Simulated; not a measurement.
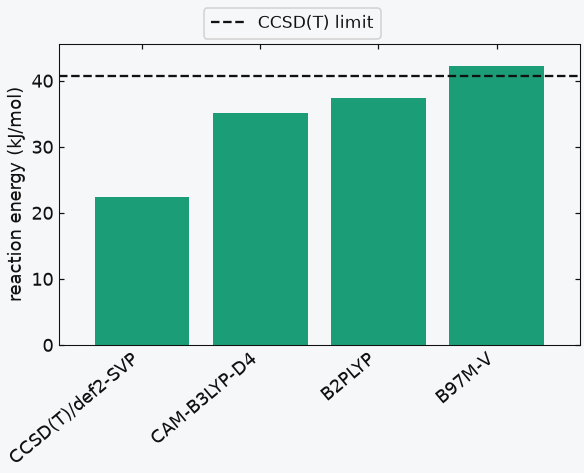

Electronic reaction energy of GeSiH₄OCl₂ (Cl[SiH](Cl)[O][GeH3]) + C₂H₆Te (C[Te]C) → CH₆GeTe (C[Te][GeH3]) + CH₄Cl₂OSi (CO[SiH](Cl)Cl) (SMILES in brackets) at several levels (functionals in def2-TZVPP unless a basis is named), isolated molecules at PBE0-D4 triple-zeta geometries, minima by their frequencies, no zero-point or thermal terms. The line is frozen-core CCSD(T) at the basis limit (MP2 extrapolated from triple and quadruple zeta, plus CCSD(T) less MP2 in a smaller set). B2PLYP holds a correlation term that converges slowly with the basis, so part of the distance to the limit is basis error. No dispersion term is added to B2PLYP. The distance of CCSD(T)/def2-SVP to the limit includes basis error. Core potentials past Kr.

Q: What do zero-point energy and temperature add?

A: Zero-point change 4.0 kJ/mol; at 298.15 K and 1 bar the CCSD(T) limit plus thermal terms gives an enthalpy of reaction of 44.7 and a free energy of 45.7 kJ/mol (harmonic PBE0-D4 modes, ideal gas).

Q: Give the values.

A:
| level | kJ/mol | less CCSD(T) limit |
| --- | --- | --- |
| CCSD(T)/def2-SVP | 22.4 | −18.3 |
| CAM-B3LYP-D4 | 35.1 | −5.6 |
| B2PLYP | 37.4 | −3.3 |
| B97M-V | 42.2 | 1.5 |
| CCSD(T) limit | 40.7 | 0.0 |

Caveats: no scalar relativity up to krypton; outer-core shells are correlated without core-valence functions, which makes the correlated values less sure; spin-orbit coupling is left out, and with Te it can shift these values; one conformer of each flexible molecule.
